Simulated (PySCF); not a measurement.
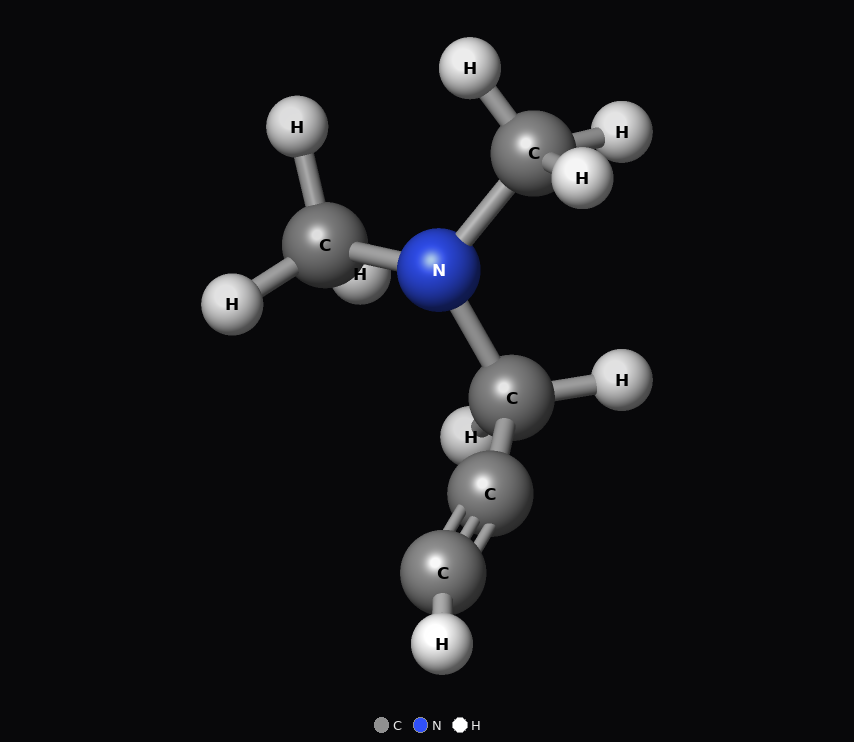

Geometry: a frame of a GFN2-xTB molecular-dynamics simulation, not a minimum. Properties computed with PBE0/pcSseg-1, gas phase (PySCF 2.14.0).

> What is the dipole moment?

1.54 D.

> Give the LUMO energy (Kohn–Sham orbital) at this level.

0.63 eV.

> Give the HOMO energy (Kohn–Sham orbital) at this level.

−6.09 eV.

Run time: the PBE0/pcSseg-1 NMR shielding run behind this (15 atoms in its input) took 24 s on one thread (processor not recorded).
